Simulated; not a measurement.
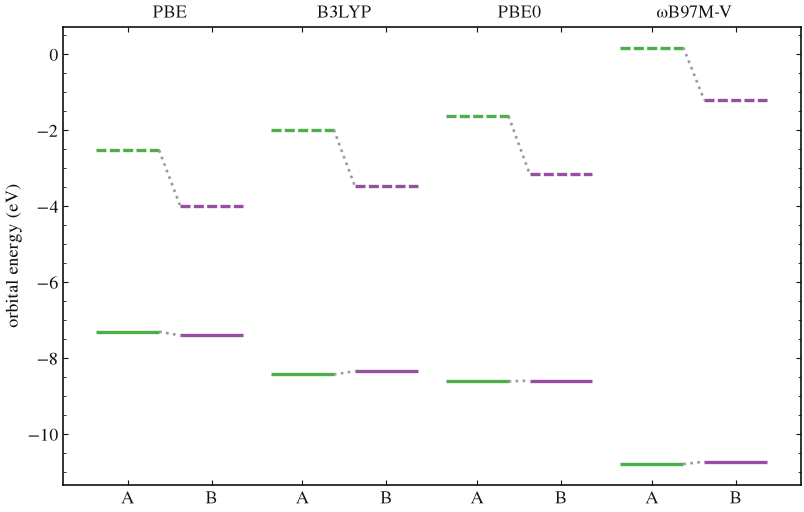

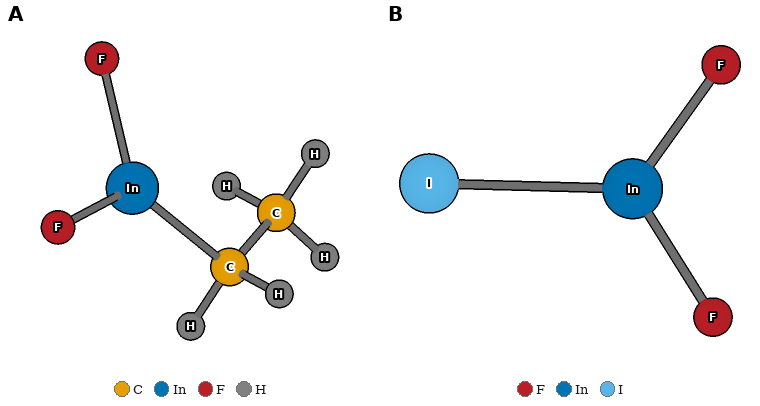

One change: A, C₂H₅F₂In (SMILES C[CH2][In]([F])[F]), becomes B, InIF₂ (SMILES [F][In]([F])[I]). C₂H₅ on In is replaced by I. HOMO (solid) and LUMO (dashed) computed in def2-TZVPP at PBE0-D4/def2-TZVP geometries, both minima by their frequencies, gas phase. Empty levels above zero depend strongly on the basis.

What does the change do to HOMO and LUMO?

PBE: the HOMO falls by 0.10 eV, the LUMO falls by 1.46 eV, and the separation goes from 4.78 to 3.42 eV. B3LYP: the HOMO rises by 0.09 eV, the LUMO falls by 1.48 eV, and the separation goes from 6.44 to 4.88 eV. PBE0: the HOMO rises by 0.02 eV, the LUMO falls by 1.51 eV, and the separation goes from 6.98 to 5.45 eV. ωB97M-V: the HOMO rises by 0.06 eV, the LUMO falls by 1.39 eV, and the separation goes from 10.97 to 9.51 eV.

Do the functionals agree on the effect?

They agree on the larger shifts, and differ in sign only where the shift is under 0.1 eV; the HOMO shift lies between −0.10 and 0.09 eV and the LUMO shift between −1.51 and −1.39 eV, while the separations themselves differ by up to 6.2 eV between functionals.

Known limits of this run: core potentials past krypton; spin-orbit coupling is left out, and with In and I it can shift these values; one conformer of each flexible molecule.
